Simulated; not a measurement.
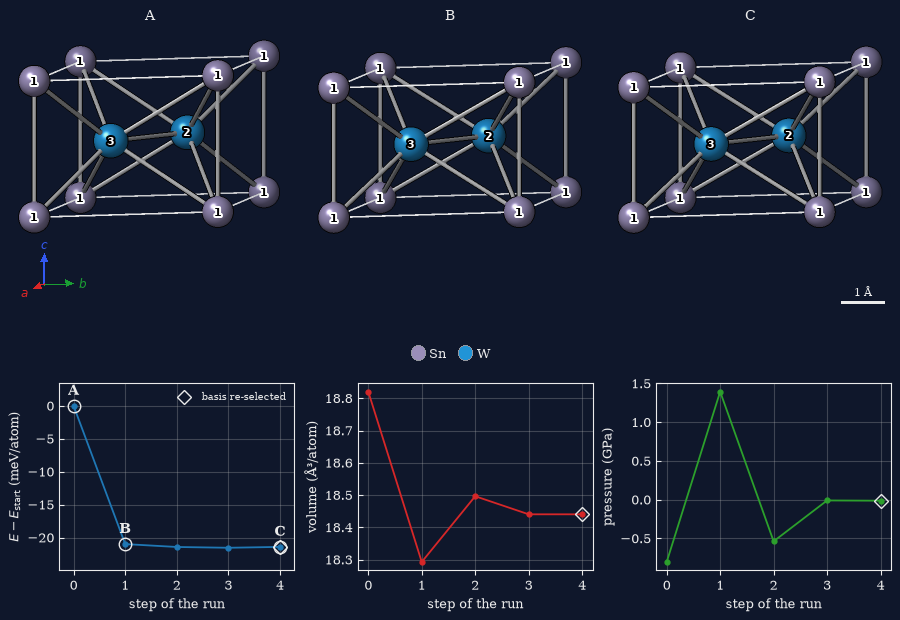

Frames of a relaxation of crystalline SnW₂ (a generated structure, set up in P6/mmm) (coarse preliminary run), marked on the history of the run. Style: ball-and-stick. Shown: the cell of the calculation, slightly off an axis.

Theory: DFT PBE, scalar-relativistic, plane waves, PAW.

The input:
```yaml
crystal:
  lattice:
    - [4.49489715, 0.0, 0.0]
    - [-2.247448575, 3.8926951193, 0.0]
    - [0.0, 0.0, 3.2268656378]
  atoms:
    - { symbol: Sn, position: [0.0, 0.0, 0.0] }
    - { symbol: W, position: [0.3333333333, 0.6666666667, 0.5] }
    - { symbol: W, position: [0.6666666667, 0.3333333333, 0.5] }
basis:
  ecutwfc: 420
kpoints:
  mp_grid: { grid: [6, 6, 6] }
hamiltonian:
  xc: pbe
scf:
  occupations: { method: gaussian, width: 0.1 }
  lower_state_search: "off"
output:
  forces: true
  stress: true
  eigenvalues: true
relax:
  adjacent_minimum: "off"
  f_tol: 0.04
  max_steps: 70
  cell: { stress_tol: 0.4 }
```

Command:
```bash
dft run input.yaml --threads 1 --pin off --max-ram 2560MiB --backend cpu --events-out ev --progress --plain --runs-dir out
```

> Describe the path.

The atoms keep their places relative to the cell (all moves are under 0.005 Å). Cell: a = b 4.495 → 4.553 Å (+1.3 %), c 3.227 → 3.082 Å (−4.5 %). Volume −2.0 %. Near-neighbour distances that change, for instance: Sn1–Sn1 3.227 → 3.082 Å, W2–W2 3.227 → 3.082 Å, W2–W3 2.595 → 2.629 Å, Sn1–W2 3.056 → 3.047 Å. The space group stays P6/mmm (No. 191). The energy falls by 21.4 meV per atom in 3 accepted moves (4 points after the start). All forces vanish by symmetry, so only the cell relaxes. Pressure: −0.80 GPa at the start and −0.01 GPa at the end. The SCF was repeated once at an unchanged geometry on a basis and grid sized afresh for the cell, which shifted the energy by 0.1 meV per atom at most. Energy changes below include the shifts from bases selected anew. From step 0 to 1: volume −2.8 %, energy −21.0 meV per atom. From step 1 to 4: volume +0.8 %, energy −0.4 meV per atom.

The PBE cell relaxation behind this (3 atoms in its input) took 14 s on one thread of Arm Neoverse V1, with a peak memory of 0.35 GiB. The host was shared with other jobs. The program was a development build.
